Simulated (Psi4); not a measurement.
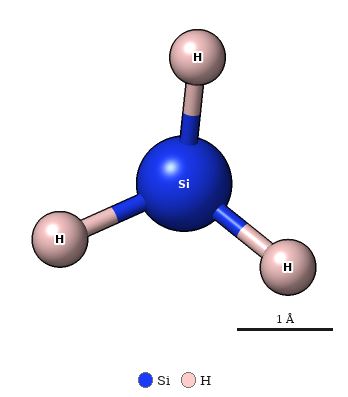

Fig. 1: The input geometry (ball-and-stick view, seen on its broad side). Bond lengths as drawn: H–Si 1.49 Å.

Single-point calculation, with input and output: SiH$_{3}$

- system: SiH$_{3}$, multiplicity 2
- method: B3LYP/def2-SVP, UKS, dispersion D3(BJ) (Psi4 1.11)

**Output**
```
=> Loading Basis Set <=

    Name: DEF2-SVP
    Role: ORBITAL
    Keyword: BASIS

   => B3LYP-D3(BJ): Empirical Dispersion <=

        s6 =       1.000000
        s8 =       1.988900
        a1 =       0.398100
        a2 =       4.421100

         ---------------------------------------------------------
                                   SCF
                              UKS Reference
                        1 Threads,   1525 MiB Core
         ---------------------------------------------------------

  ==> Geometry <==

    Molecular point group: c1
    Full point group: C1

    Geometry (in Angstrom), charge = 0, multiplicity = 2:

       Center              X                  Y                   Z               Mass
    ------------   -----------------  -----------------  -----------------  -----------------
         SI          -0.012044978606     0.043137603544    -0.024122467277    27.976926534650
         H            1.456655021394    -0.023262396456     0.211777532723     1.007825032230
         H           -0.410044978606    -1.146662396456    -0.828922467277     1.007825032230
         H           -0.712244978606    -0.027562396456     1.286777532723     1.007825032230

  Running in c1 symmetry.

  Rotational constants: A =      4.59175  B =      4.56177  C =      2.86588 [cm^-1]
  Rotational constants: A = 137657.11885  B = 136758.51538  C =  85916.98883 [MHz]
  Nuclear repulsion =   15.582167818064438

  Charge       = 0
  Multiplicity = 2
  Electrons    = 17
  Nalpha       = 9
  Nbeta        = 8

  ==> Algorithm <==

  SCF Algorithm Type is DF.
  DIIS enabled.
  MOM disabled.
  Fractional occupation disabled.
  Guess Type is SAD.
  Energy threshold   = 1.00e-06
  Density threshold  = 1.00e-06
  Integral threshold = 1.00e-12

  ==> Primary Basis <==

  Basis Set: DEF2-SVP
    Blend: DEF2-SVP
    Number of shells: 17
    Number of basis functions: 33
    Number of Cartesian functions: 34
    Spherical Harmonics?: true
    Max angular momentum: 2

  ==> DFT Potential <==

   => LibXC <=

    Version 7.1.2

   => Composite Functional: B3LYP-D3BJ2B <=

    B3LYP-d3bj2b Hyb-GGA Exchange-Correlation Functional

    Deriv               =              1
    GGA                 =           TRUE
    Meta                =          FALSE

    Exchange Hybrid     =           TRUE
    MP2 Hybrid          =          FALSE

   => Exchange Functionals <=

    0.0800   Slater exchange
    0.7200         Becke 88

   => Exact (HF) Exchange <=

    0.2000               HF

   => Correlation Functionals <=

    0.1900   Vosko, Wilk & Nusair (VWN5_RPA)
    0.8100   Lee, Yang & Parr

   => LibXC Density Thresholds  <==

    XC_HYB_GGA_XC_B3LYP:  1.00E-15

   => Molecular Quadrature <=

    Radial Scheme          =       TREUTLER
    Pruning Scheme         =           NONE
    Nuclear Scheme         =       TREUTLER

    Blocking Scheme        =         OCTREE
    BS radius alpha        =              1
    Pruning alpha          =              1
    Radial Points          =             75
    Spherical Points       =            302
    Total Points           =          87316
    Total Blocks           =            697
    Max Points             =            256
    Max Functions          =             33
    Weights Tolerance      =       1.00E-15

   => Loading Basis Set <=

    Name: (DEF2-SVP AUX)
    Role: JKFIT
    Keyword: DF_BASIS_SCF

  ==> Integral Setup <==

  DFHelper Memory: AOs need 0.002 GiB; user supplied 1.038 GiB.
  SCF_SUBTYPE=INCORE selected. In-core MEM_DF algorithm will be used.
  Using in-core AOs.

  ==> MemDFJK: Density-Fitted J/K Matrices <==

    J tasked:                   Yes
    K tasked:                   Yes
    wK tasked:                   No
    Memory [MiB]:              1062
    Algorithm:                 Core
    Schwarz Cutoff:           1E-12
    Mask sparsity (%):       0.0000
    Fitting Condition:        1E-10

   => Auxiliary Basis Set <=

  Basis Set: (DEF2-SVP AUX)
    Blend: DEF2-UNIVERSAL-JKFIT
    Number of shells: 56
    Number of basis functions: 182
    Number of Cartesian functions: 215
    Spherical Harmonics?: true
    Max angular momentum: 4

  Cached 100.0% of DFT collocation blocks in 0.080 [GiB].

  Minimum eigenvalue in the overlap matrix is 1.9247186628E-02.
  Reciprocal condition number of the overlap matrix is 4.9908225720E-03.
    Using symmetric orthogonalization.

  ==> Pre-Iterations <==

  SCF Guess: Superposition of Atomic Densities via on-the-fly atomic UHF (no occupation information).

   -------------------------
    Irrep   Nso     Nmo
   -------------------------
     A         33      33
   -------------------------
    Total      33      33
   -------------------------

  ==> Iterations <==

                           Total Energy        Delta E     RMS |[F,P]|

   @DF-UKS iter SAD:  -290.81055048917102   -2.90811e+02   0.00000e+00
   @DF-UKS iter   1:  -291.13553567730730   -3.24985e-01   4.99937e-03 DIIS/ADIIS
   @DF-UKS iter   2:  -291.15501954220167   -1.94839e-02   2.52475e-03 DIIS/ADIIS
   @DF-UKS iter   3:  -291.16048750569905   -5.46796e-03   2.08944e-04 DIIS/ADIIS
   @DF-UKS iter   4:  -291.16052792768278   -4.04220e-05   6.05588e-05 DIIS
   @DF-UKS iter   5:  -291.16053141530602   -3.48762e-06   9.82848e-06 DIIS
   @DF-UKS iter   6:  -291.16053154891665   -1.33611e-07   1.31368e-06 DIIS
   @DF-UKS iter   7:  -291.16053155283066   -3.91401e-09   2.41992e-07 DIIS
  Energy and wave function converged.

  ==> Post-Iterations <==

   Electrons on quadrature grid:
      Nalpha   =    8.9999984054 ; deviation = -1.595e-06
      Nbeta    =    7.9999991772 ; deviation = -8.228e-07
      Ntotal   =   16.9999975826 ; deviation = -2.417e-06

   @Spin Contamination Metric:   1.325742432E-03
   @S^2 Expected:                7.500000000E-01
   @S^2 Observed:                7.513257424E-01
   @S   Expected:                5.000000000E-01
   @S   Observed:                5.000000000E-01

    Orbital Energies [Eh]
    ---------------------

    Alpha Occupied:

       1A    -66.119813     2A     -5.291970     3A     -3.657421
       4A     -3.651739     5A     -3.651716     6A     -0.540597
       7A     -0.357602     8A     -0.356492     9A     -0.231087

    Alpha Virtual:

      10A      0.041161    11A      0.042338    12A      0.074221
      13A      0.170622    14A      0.304738    15A      0.305332
      16A      0.357211    17A      0.413459    18A      0.413704
      19A      0.509376    20A      0.510311    21A      0.520381
      22A      0.617155    23A      0.886530    24A      0.887210
      25A      1.366315    26A      1.459880    27A      1.460976
      28A      1.631556    29A      1.707115    30A      1.708977
      31A      1.956202    32A      2.163452    33A      2.166650

    Beta Occupied:

       1A    -66.116352     2A     -5.287724     3A     -3.649191
       4A     -3.649171     5A     -3.647250     6A     -0.519955
       7A     -0.350422     8A     -0.349362

    Beta Virtual:

       9A     -0.112611    10A      0.058130    11A      0.059392
      12A      0.084386    13A      0.184920    14A      0.307297
      15A      0.307875    16A      0.399186    17A      0.439973
      18A      0.440405    19A      0.525202    20A      0.526204
      21A      0.548525    22A      0.638864    23A      0.899010
      24A      0.899688    25A      1.369856    26A      1.468233
      27A      1.469427    28A      1.639231    29A      1.714216
      30A      1.716079    31A      1.962691    32A      2.171093
      33A      2.174305

    Final Occupation by Irrep:
              A
    DOCC [     8 ]
    SOCC [     1 ]
    NA   [     9 ]
    NB   [     8 ]

  @DF-UKS Final Energy:  -291.16053155283066

   => Energetics <=

    Nuclear Repulsion Energy =             15.5821678180644376
    One-Electron Energy =                -433.4199699790581235
    Two-Electron Energy =                 144.3993306190207875
    DFT Exchange-Correlation Energy =     -17.7195234070190359
    Empirical Dispersion Energy =          -0.0025366038387631
    VV10 Nonlocal Energy =                  0.0000000000000000
    Total Energy =                       -291.1605315528307187

  UHF NO Occupations:
  HONO-2 :    7  A 1.9999205
  HONO-1 :    8  A 1.9994933
  HONO-0 :    9  A 1.0000000
  LUNO+0 :   10  A 0.0005067
  LUNO+1 :   11  A 0.0000795
  LUNO+2 :   12  A 0.0000767
  LUNO+3 :   13  A 0.0000001

Computation Completed

Properties will be evaluated at   0.000000,   0.000000,   0.000000 [a0]

Properties computed using the SCF density matrix

 Multipole Moments:

 ------------------------------------------------------------------------------------
     Multipole            Electronic (a.u.)      Nuclear  (a.u.)        Total (a.u.)
 ------------------------------------------------------------------------------------

 L = 1.  Multiply by 2.5417464519 to convert [e a0] to [Debye]
 Dipole X            :         -0.3328335            0.3131944           -0.0196391
 Dipole Y            :          1.1992504           -1.1216672            0.0775831
 Dipole Z            :         -0.6661770            0.6272342           -0.0389427
 Magnitude           :                                                    0.0890021

 ------------------------------------------------------------------------------------

	total time  =          7 seconds =       0.12 minutes
```

**Standard output**
```
B3LYP-D3BJ2B energy: -291.1605315528 Eh
```

This output came from the following input.

**The input (calc.py)**
```python
import psi4

psi4.set_memory('1600 MB')
psi4.set_num_threads(1)
psi4.core.set_output_file('h3si.out', False)

molecule = psi4.geometry("""
0 2
Si     0.544200    -1.038400     0.738600
H      2.012900    -1.104800     0.974500
H      0.146200    -2.228200    -0.066200
H     -0.156000    -1.109100     2.049500
symmetry c1
""")

options = {'basis': 'def2-SVP', 'reference': 'uks'}
psi4.set_options(options)

e_tot, wfn = psi4.energy('B3LYP-D3BJ2B', molecule=molecule, return_wfn=True)
print(f'B3LYP-D3BJ2B energy: {e_tot:.10f} Eh')
```

Launch command:
```bash
python calc.py
```

**Results in brief**

- outcome: converged
- total energy: −291.160532 hartree
- dispersion energy: −0.002537 hartree
- basis functions: 33
- ⟨S²⟩: 0.751
- dipole moment: 0.23 D
- hardware: 1 thread of Intel Xeon @ 2.50GHz (Skylake/Cascade Lake), 176 GiB of memory available, shared host
- wall time: 8.1 s
- peak memory: 0.29 GiB
